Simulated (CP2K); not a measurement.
# GaCl3 (gallium trichloride (monomer)) at PM6

What is the vertical electron affinity of GaCl3 (gallium trichloride (monomer)) at PM6? 

The calculation is run with CP2K 2026.2.

### Step 1. The system as given

GaCl3 has 4 atoms, charge 0, and is taken as a singlet. SMILES: `[Cl][Ga]([Cl])[Cl]`. The shape is that of a PBE0-D4/def2-TZVP optimisation.

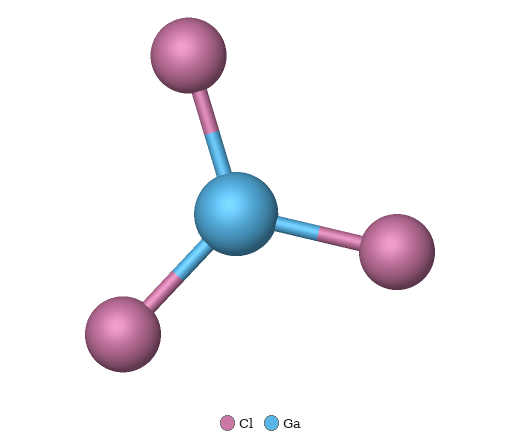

Viewed from a chosen angle; chlorine pink, gallium blue.

### Step 2. The energy at PM6

Input file molecule.pdb:

```
HETATM    1 Cl   MOL A   1       0.867   0.371   1.888  1.00  0.00          CL
HETATM    2 Ga   MOL A   1       0.014  -0.015  -0.005  1.00  0.00          GA
HETATM    3 Cl   MOL A   1      -0.090  -1.995  -0.732  1.00  0.00          CL
HETATM    4 Cl   MOL A   1      -0.735   1.578  -1.171  1.00  0.00          CL
END
```

Input file job.inp:

```
&GLOBAL
  PROJECT job
  RUN_TYPE ENERGY
  PRINT_LEVEL MEDIUM
&END GLOBAL

&FORCE_EVAL
  METHOD Quickstep
  &DFT
    &QS
      METHOD PM6
      EPS_DEFAULT 1.0E-10
      &SE
        &COULOMB
          CUTOFF [angstrom] 50
          RC_RANGE [angstrom] 0
        &END COULOMB
        &EXCHANGE
          CUTOFF [angstrom] 50
          RC_RANGE [angstrom] 0
        &END EXCHANGE
      &END SE
    &END QS
    &POISSON
      PERIODIC NONE
      POISSON_SOLVER ANALYTIC
    &END POISSON
    # self-consistent field
    &SCF
      SCF_GUESS ATOMIC
      EPS_SCF 1.0E-07
      MAX_SCF 30
      &OT
        MINIMIZER DIIS
        PRECONDITIONER FULL_SINGLE_INVERSE
      &END OT
      &OUTER_SCF
        EPS_SCF 1.0E-07
        MAX_SCF 5
      &END OUTER_SCF
    &END SCF
    &PRINT
      &MOMENTS
        PERIODIC F
        REFERENCE COM
        MAX_MOMENT 1
      &END MOMENTS
      &MO_CUBES
        NLUMO 3
        NHOMO -1
        WRITE_CUBE F
      &END MO_CUBES
      &HIRSHFELD OFF
      &END HIRSHFELD
    &END PRINT
  &END DFT
  # structure
  &SUBSYS
    &CELL
      ABC 13.6 15.6 15.1
      PERIODIC NONE
    &END CELL
    &TOPOLOGY
      COORD_FILE_NAME molecule.pdb
      COORD_FILE_FORMAT PDB
      CONN_FILE_FORMAT OFF
      &CENTER_COORDINATES
      &END CENTER_COORDINATES
    &END TOPOLOGY
  &END SUBSYS
&END FORCE_EVAL
```

Launch:

```sh
$ OMP_NUM_THREADS=1 cp2k.psmp job.inp > job.out
```

What it wrote:

```text
CP2K| version string:                                       CP2K version 2026.2
[...]
 GLOBAL| Method name                                                        CP2K
[...]
 GLOBAL| Run type                                                         ENERGY
[...]
                             - Atoms:                                          4
[...]
                             - Spherical basis functions:                     31
[...]
 Number of electrons:                                                         24
[...]
     1 OT DIIS     0.80E-01    0.0     0.23275525       -27.8103886427 -2.78E+01
[...]
    17 OT DIIS     0.80E-01    0.0     0.00000008       -30.3926981831 -1.39E-12
  *** SCF run converged in    17 steps ***
  Core-core repulsion energy [eV]:                            919.54206665485788
  Core Hamiltonian energy [eV]:                             -1295.31111466179959
  Two-electron integral energy [eV]:                         -902.51665738100087
  Electronic energy [eV]:                                   -1746.56944335229991
  Total energy [eV]:                                         -827.02737669744204
  Atomic reference energy [eV]:                               822.52213403945439
  Heat of formation [kcal/mol]:                              -103.89337204028793
[...]
 SE_DIPOLE| Moment [Debye]          0.00088998      -0.00269508       0.00133844
 SE_DIPOLE| Derivative [a.u.]       0.00000000       0.00000000       0.00000000
 *** WARNING in qs_scf_post_se.F:140 :: Printing of MO cube files not ***
 *** implemented for Semi-Empirical method.                           ***
 ENERGY| Total FORCE_EVAL ( QS ) energy [hartree]            -30.392698183123770
[...]
```

Wall time 0.46 s (1 thread of Arm Neoverse V2, shared host).

### Step 3. The doublet anion

molecule.pdb is that of step 2.

Input file calc.inp:

```
&GLOBAL
   PROJECT_NAME calc
   RUN_TYPE ENERGY
   PRINT_LEVEL MEDIUM
&END GLOBAL
&FORCE_EVAL
   METHOD QS
   &DFT
      CHARGE -1
      MULTIPLICITY 2
      UNRESTRICTED_KOHN_SHAM T
      # Quickstep
      &QS
         METHOD PM6
         EPS_DEFAULT 1.0E-10
         &SE
            &COULOMB
               CUTOFF [angstrom] 50
               RC_RANGE [angstrom] 0
            &END COULOMB
            &EXCHANGE
               CUTOFF [angstrom] 50
               RC_RANGE [angstrom] 0
            &END EXCHANGE
         &END SE
      &END QS
      # cluster boundary conditions
      &POISSON
         PERIODIC NONE
         POISSON_SOLVER ANALYTIC
      &END POISSON
      &SCF
         SCF_GUESS ATOMIC
         EPS_SCF 1.0E-07
         MAX_SCF 30
         &OT
            MINIMIZER DIIS
            PRECONDITIONER FULL_SINGLE_INVERSE
         &END OT
         &OUTER_SCF
            EPS_SCF 1.0E-07
            MAX_SCF 5
         &END OUTER_SCF
      &END SCF
      &PRINT
         &MOMENTS
            PERIODIC F
            REFERENCE COM
            MAX_MOMENT 1
         &END MOMENTS
         &MO_CUBES
            NLUMO 3
            NHOMO -1
            WRITE_CUBE F
         &END MO_CUBES
         &HIRSHFELD OFF
         &END HIRSHFELD
      &END PRINT
   &END DFT
   &SUBSYS
      &CELL
         ABC 13.6 15.6 15.1
         PERIODIC NONE
      &END CELL
      &TOPOLOGY
         COORD_FILE_NAME molecule.pdb
         COORD_FILE_FORMAT PDB
         CONN_FILE_FORMAT OFF
         &CENTER_COORDINATES
         &END CENTER_COORDINATES
      &END TOPOLOGY
   &END SUBSYS
&END FORCE_EVAL
```

Launch:

```sh
$ OMP_NUM_THREADS=1 cp2k.psmp calc.inp > calc.out
```

What it wrote:

```text
CP2K| version string:                                       CP2K version 2026.2
[...]
 GLOBAL| Method name                                                        CP2K
[...]
 GLOBAL| Run type                                                         ENERGY
[...]
                             - Atoms:                                          4
[...]
                             - Spherical basis functions:                     31
[...]
 Number of electrons:                                                         13
[...]
     1 OT DIIS     0.80E-01    0.0     0.11650847       -27.8347741429 -2.78E+01
[...]
     7 OT DIIS     0.80E-01    0.0     0.00000010       -30.4881600800 -9.60E-12
  *** SCF run converged in     7 steps ***
  Core-core repulsion energy [eV]:                            919.54206665485788
  Core Hamiltonian energy [eV]:                             -1346.27384634397276
  Two-electron integral energy [eV]:                         -805.78649465666183
  Electronic energy [eV]:                                   -1749.16709367230374
  Total energy [eV]:                                         -829.62502701744563
  Atomic reference energy [eV]:                               822.52213403945439
  Heat of formation [kcal/mol]:                              -163.79661624140206
[...]
 SE_DIPOLE| Moment [Debye]          0.00129579      -0.00209660       0.00210831
 SE_DIPOLE| Derivative [a.u.]       0.00000000       0.00000000       0.00000000
 *** WARNING in qs_scf_post_se.F:140 :: Printing of MO cube files not ***
 *** implemented for Semi-Empirical method.                           ***
 ENERGY| Total FORCE_EVAL ( QS ) energy [hartree]            -30.488160080015785
[...]
```

Wall time 0.93 s (1 thread of Arm Neoverse V2, shared host).

### Step 4. Results

Level: PM6.

```
                                         quantity            value
                      singlet GaCl3: total energy     -30.39270 Eh
                     singlet GaCl3: dipole moment           0.00 D
                 singlet GaCl3: heat of formation  -103.9 kcal/mol
                      doublet anion: total energy     -30.48816 Eh
                 doublet anion: heat of formation  -163.8 kcal/mol
vertical electron affinity (to the doublet anion)         2.598 eV
```

**Reading.** At fixed nuclei the extra electron is bound by 2.60 eV (251 kJ/mol). A minimal valence basis can't be trusted even for the sign of an electron affinity.
